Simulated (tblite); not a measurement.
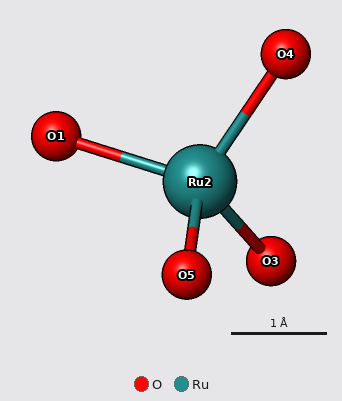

The structure as given in the input (ball-and-stick view, seen at an oblique angle; atoms are numbered from 1 in the order of the input). Sticks mark near contacts.

Energy and gradient calculation of RuO₄

- system: RuO₄, multiplicity 3, SMILES [O]=[Ru](=[O])(=[O])=[O]
- method: GFN2-xTB, R-SCC (tblite 0.8.0)

The geometry is that of the parent species in another charge or spin state. The geometry comes from this level: PBE0-D4/def2-TZVP.

### The input (xtb_job.py)
```python
import json
import numpy as np
from ase import Atoms
from ase.units import Bohr
from tblite.ase import TBLite
from ase.units import Debye

mol = Atoms(["O", "Ru", "O", "O", "O"], positions=Bohr * np.array([
    [-1.587181, -0.541784, 2.657711],
    [0.000000, 0.000000, 0.000000],
    [2.644105, -1.698486, -0.005858],
    [-1.773319, -0.813905, -2.463636],
    [0.716395, 3.054175, -0.188217],
]))
start = mol.get_positions()

mol.calc = TBLite(method="GFN2-xTB", multiplicity=3, accuracy=0.1, verbosity=0)
print(f"Potential energy: {mol.get_potential_energy():.6f} eV")
print(f"Dipole: {np.linalg.norm(mol.get_dipole_moment()) / Debye:.4f} D")
for a, q in zip(mol, mol.get_charges()):
    print(f"{a.symbol}{a.index + 1} {q:+.4f}")
print("Forces (eV/angstrom):")
for a, F in zip(mol, mol.get_forces()):
    print(f"{a.symbol:<2} {F[0]:11.6f} {F[1]:11.6f} {F[2]:11.6f}")
json.dump(dict(energy=mol.get_potential_energy(), forces=mol.get_forces().tolist(), dipole=mol.get_dipole_moment().tolist(), charges=mol.get_charges().tolist(),
               symbols=mol.get_chemical_symbols(), start=start.tolist(), final=mol.positions.tolist()), open("results.json", "w"))
```

Run on 1 thread of Intel Xeon @ 2.70GHz, 189 GiB of memory available, shared host.

Launched with:
```bash
python xtb_job.py
```

### What the program printed
```
Potential energy: -519.293833 eV
Dipole: 0.0000 D
O1 -0.1553
Ru2 +0.6210
O3 -0.1553
O4 -0.1553
O5 -0.1553
Forces (eV/angstrom):
O    -0.302857   -0.103153    0.506901
Ru   -0.000112    0.000400   -0.000496
O     0.504247   -0.323855   -0.001348
O    -0.337686   -0.155058   -0.469262
O     0.136408    0.581666   -0.035794
```

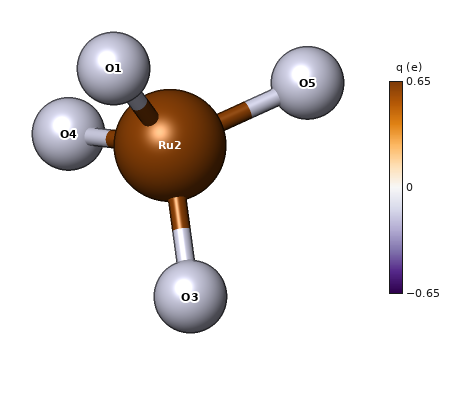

Mulliken charges, as the colour of each atom (ball-and-stick view, seen at a tilt; atoms are numbered from 1 in the order of the input). By element: O −0.16 and Ru +0.62 e.

### Results in brief

```tsv
quantity	value
outcome	converged
total energy	−19.083696 hartree
largest force	0.599 eV/Å
dipole moment	0.00 D
peak memory	0.067 GiB
```

### Remarks

The record of the run, not the program, notes: no spin polarisation.

Timing: the tblite run behind this (5 atoms in its input) took 0.18 s on one thread of Intel Xeon at 2.7 GHz. The machine was shared with other jobs, which can slow a run.
